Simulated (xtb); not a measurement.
# GeSiH4SF2 (SMILES F[Si](F)(S)[GeH3]): GFN1-xTB

Aim: the energy change on altering one bond length of GeSiH4SF2 at GFN1-xTB, from 2 runs. 

The results are computed with xtb 6.7.1.

18 further runs of the same task are left out: 18 set aside as unsound or not needed.

## (1) The molecule

GeSiH4SF2: 9 atoms, total charge 0, spin state singlet. SMILES: `F[Si](F)(S)[GeH3]`. The shape is that of a PBE0-D4/def2-TZVP optimisation. This is one conformer, not always the lowest.

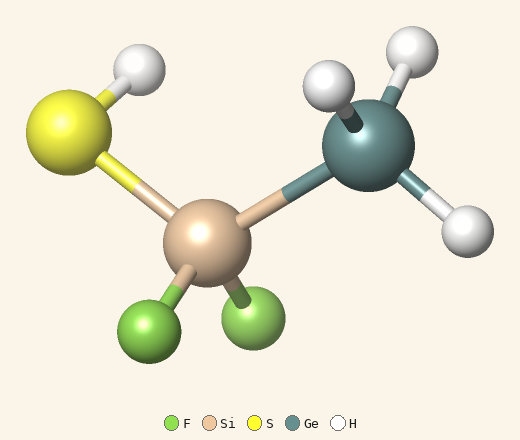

The structure, seen from a chosen angle (fluorine green, silicon light orange, sulfur yellow, germanium teal, hydrogen white).

## (2) Energy and forces at GFN1-xTB

Input file input.inp:

```
$chrg 0
$spin 0
$end
```

Input file coord:

```
$coord angs
     1.0198000    -1.8251000    -1.0565000  F
     0.8661000    -0.3649000    -0.4477000  Si
     2.1448000    -0.1083000     0.4639000  F
     0.8810000     0.9224000    -2.1289000  S
    -1.0725000    -0.2089000     0.9120000  Ge
     0.7314000     2.0169000    -1.3614000  H
    -2.2987000    -0.6414000     0.0983000  H
    -1.2464000     1.2555000     1.3435000  H
    -0.9368000    -1.0926000     2.1595000  H
$end
```

Command:

```
$ xtb --gfn 1 --input input.inp --grad --json -P 1 -- coord | tee xtb.out
```

The program printed:

```text
* xtb version 6.7.1
[...]
          :  # basis functions                  46          :
[...]
          :  # electrons                        32          :
[...]
          :  Hamiltonian                  GFN1-xTB          :
[...]
          :  net charge                          0          :
          :  unpaired electrons                  0          :
[...]
   *** convergence criteria satisfied after 12 iterations ***
[...]
         ::                     SUMMARY                     ::
         :::::::::::::::::::::::::::::::::::::::::::::::::::::
         :: total energy             -19.859021117900 Eh    ::
         :: gradient norm              0.029157438625 Eh/a0 ::
         :: HOMO-LUMO gap              4.667056897639 eV    ::
         ::.................................................::
         :: SCC energy               -19.926334034399 Eh    ::
         :: -> electrostatic           0.045774384830 Eh    ::
         :: repulsion energy           0.070686916324 Eh    ::
         :: dispersion energy         -0.003373999825 Eh    ::
         :: halogen bond corr.         0.000000000000 Eh    ::
         :: add. restraining           0.000000000000 Eh    ::
         :: total charge               0.000000000000 e     ::
         :::::::::::::::::::::::::::::::::::::::::::::::::::::
[...]
        16        2.0000           -0.4252955             -11.5729 (HOMO)
        17                         -0.2537843              -6.9058 (LUMO)
[...]
     #   Z sym  total        # sym  WBO       # sym  WBO       # sym  WBO
 ---------------------------------------------------------------------------
     1   9 F    1.350 --     2 Si   1.249
     2  14 Si   4.771 --     4 S    1.262     1 F    1.249     3 F    1.225
                             5 Ge   0.873
     3   9 F    1.338 --     2 Si   1.225
     4  16 S    2.385 --     2 Si   1.262     6 H    0.911     5 Ge   0.156
     5  32 Ge   3.866 --     8 H    0.905     7 H    0.905     9 H    0.900
                             2 Si   0.873     4 S    0.156
     6   1 H    0.982 --     4 S    0.911
     7   1 H    0.994 --     5 Ge   0.905
     8   1 H    0.993 --     5 Ge   0.905
     9   1 H    0.994 --     5 Ge   0.900
 ---------------------------------------------------------------------------
[...]
          | TOTAL ENERGY              -19.859021117900 Eh   |
          | GRADIENT NORM               0.029157438625 Eh/α |
          | HOMO-LUMO GAP               4.667056897639 eV   |
           -------------------------------------------------
[...]
```

Standard error:

```text
normal termination of xtb
```

Wall time 0.072 s (1 thread of Intel Xeon Platinum 8259CL at 2.50GHz (Skylake/Cascade Lake), shared host).

## (3) The distorted shape, same level

Input file coord:

```
$coord
      0.718955752744     -3.691389122118     -2.857825259367  f
      0.428504847390     -0.932011034939     -1.707359994695  si
      4.053084592097     -0.204657339297      0.876643949214  f
      0.456661766646      1.500633405291     -4.884367555416  s
     -3.234918217810     -0.637213759498      0.862100616959  ge
      0.173958738402      3.568938648694     -3.434002754765  h
     -5.552100391826     -1.454520308398     -0.675569530649  h
     -3.563541590882      2.130101177404      1.677517439735  h
     -2.978482382698     -2.307164735829      3.219533957429  h
$end
```

Command:

```
$ xtb coord --grad --gfn 1 --parallel 1 > coord.out
```

The program printed:

```text
* xtb version 6.7.1
[...]
          :  # basis functions                  46          :
[...]
          :  # electrons                        32          :
[...]
          :  Hamiltonian                  GFN1-xTB          :
[...]
          :  net charge                          0          :
          :  unpaired electrons                  0          :
[...]
   *** convergence criteria satisfied after 13 iterations ***
[...]
         ::                     SUMMARY                     ::
         :::::::::::::::::::::::::::::::::::::::::::::::::::::
         :: total energy             -19.770426573073 Eh    ::
         :: gradient norm              0.089908939083 Eh/a0 ::
         :: HOMO-LUMO gap              3.420974059662 eV    ::
         ::.................................................::
         :: SCC energy               -19.824977467195 Eh    ::
         :: -> electrostatic           0.080552184287 Eh    ::
         :: repulsion energy           0.058131449054 Eh    ::
         :: dispersion energy         -0.003580554932 Eh    ::
         :: halogen bond corr.         0.000000000000 Eh    ::
         :: add. restraining           0.000000000000 Eh    ::
         :: total charge              -0.000000000000 e     ::
         :::::::::::::::::::::::::::::::::::::::::::::::::::::
[...]
        16        2.0000           -0.4317885             -11.7496 (HOMO)
        17                         -0.3060701              -8.3286 (LUMO)
[...]
     #   Z sym  total        # sym  WBO       # sym  WBO       # sym  WBO
 ---------------------------------------------------------------------------
     1   9 f    1.390 --     2 si   1.297
     2  14 si   4.363 --     4 s    1.318     1 f    1.297     5 ge   0.858
                             3 f    0.720
     3   9 f    0.965 --     2 si   0.720     5 ge   0.177
     4  16 s    2.446 --     2 si   1.318     6 h    0.905     5 ge   0.155
     5  32 ge   3.928 --     8 h    0.896     9 h    0.892     7 h    0.886
                             2 si   0.858     3 f    0.177     4 s    0.155
     6   1 h    0.978 --     4 s    0.905
     7   1 h    0.995 --     5 ge   0.886
     8   1 h    0.994 --     5 ge   0.896
     9   1 h    0.995 --     5 ge   0.892
 ---------------------------------------------------------------------------
[...]
          | TOTAL ENERGY              -19.770426573073 Eh   |
          | GRADIENT NORM               0.089908939083 Eh/α |
          | HOMO-LUMO GAP               3.420974059662 eV   |
           -------------------------------------------------
[...]
```

Standard error:

```text
normal termination of xtb
```

It took 0.08 s on 1 thread of Intel Xeon Platinum 8259CL at 2.50GHz (Skylake/Cascade Lake), shared host.

## (4) Outcome

At GFN1-xTB:

| quantity | value |
| --- | --- |
| first shape: total energy | -19.85902 Eh |
| first shape: dipole moment | 1.96 D |
| first shape: HOMO energy | -11.57 eV |
| first shape: LUMO energy | -6.91 eV |
| first shape: HOMO–LUMO gap | 4.67 eV |
| first shape: dispersion energy | -8.86 kJ/mol |
| first shape: largest force on an atom | 0.678 eV/Å |
| distorted shape: total energy | -19.77043 Eh |
| distorted shape: dipole moment | 5.70 D |
| distorted shape: HOMO energy | -11.75 eV |
| distorted shape: LUMO energy | -8.33 eV |
| distorted shape: HOMO–LUMO gap | 3.42 eV |
| distorted shape: dispersion energy | -9.40 kJ/mol |
| distorted shape: largest force on an atom | 3.482 eV/Å |
| energy change with the Si2–F3 bond stretched from 1.591 to 2.387 Å | 2.411 eV |

With the Si2–F3 bond stretched from 1.591 to 2.387 Å the energy rises by 2.41 eV (56 kcal/mol). The first shape isn't relaxed at this level, so the change isn't measured from a minimum. The largest force (first shape) is 0.68 eV/Å: the shape isn't a stationary point for this species at this level. Mulliken charges (distorted shape) run from -0.44 on F3 to +0.57 on Si2.
